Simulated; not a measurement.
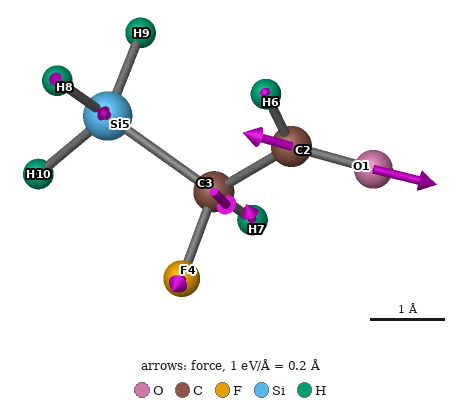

Starting geometry of C2H5FOSi with the computed forces as purple arrows. A ball-and-stick model, seen at a tilt.

The run was meant to prepare an end point of a later path (torsion) calculation, from a guessed geometry; whether the relaxed structure still is that end point isn't judged here.

Method: RKS B3LYP/6-31G* in the program. Settings: no spin polarisation; force threshold 0.015 eV/Å; at most 40 steps.

Q: What follows when this structure is relaxed?

A: It isn't relaxed: the largest force vector, on O1, is 4.50 eV/Å. The final displacements have little in common with the starting forces (cosine between the two patterns −0.22). The atom that moves furthest after the best rigid fit is O1 (1.31 Å). Largest moves by element: O 1.31 Å, H 1.23 Å, F 0.26 Å, Si 0.12 Å, C 0.11 Å. Among the contacts that change: C3–Si5 1.845 → 1.927 Å, C3–H7 1.151 → 1.099 Å, O1–C2 1.165 → 1.211 Å, Si5–H8 1.444 → 1.484 Å. Among the angles between lasting bonds that change: F4–C3–H7 100.0° → 108.6°, C2–C3–Si5 118.1° → 111.9°, C2–C3–F4 111.5° → 108.8°. Among other motions, groups turn about C2–C3 by about 85°. After 18 accepted moves (21 points after the start) the energy has fallen by 63.6 kJ/mol. The largest force component goes from 3.5 to 0.006 eV/Å. The line search rejected the trial steps at points 11, 15, 17 of the run, counted from 0. The run took about 4 core-minutes on a shared host.
